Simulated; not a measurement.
# The band structure of 1T-ZnBr₂ monolayer in an electric field

1T-ZnBr₂ monolayer, a = 3.743 Å in the plane. A PBE calculation by the program (a plane-wave cutoff of 420 eV and 18 × 18 × 1 k-points). The field stands at right angles to the layer. Each panel has its zero at its own valence-band top.

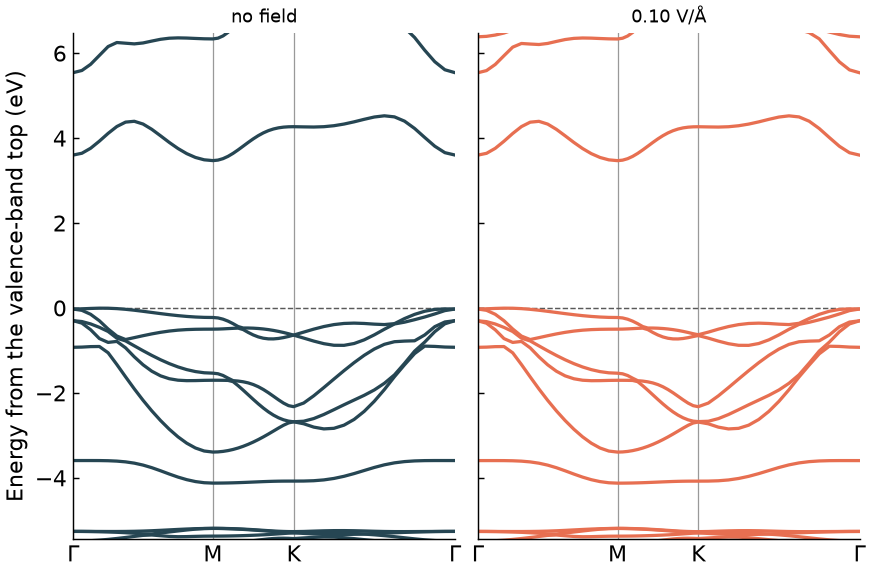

| field | gap on the path (eV) | smallest vertical gap (eV) | valence top | conduction bottom |
| --- | --- | --- | --- | --- |
| no field | 3.47 | 3.63 | between Γ and M (about 19 % of the way from Γ) | M |
| 0.10 V/Å | 3.47 | 3.62 | between Γ and M (about 19 % of the way from Γ) | M |

The gap on this path changes by less than 0.01 eV. PBE as a rule gives too small a gap, so the measured one is probably larger. Spin–orbit coupling isn't included.

Measured cost of the runs behind these results (PBE-D3(BJ), ZnBr2, 3 atoms, k-mesh 18×18×1, cutoff 420 eV), all on 2 threads of Intel Xeon at 2.70GHz, shared host:

| run | wall time |
| --- | --- |
| SCF, bands and DOS | 20 s |
| SCF and bands | 16 s |
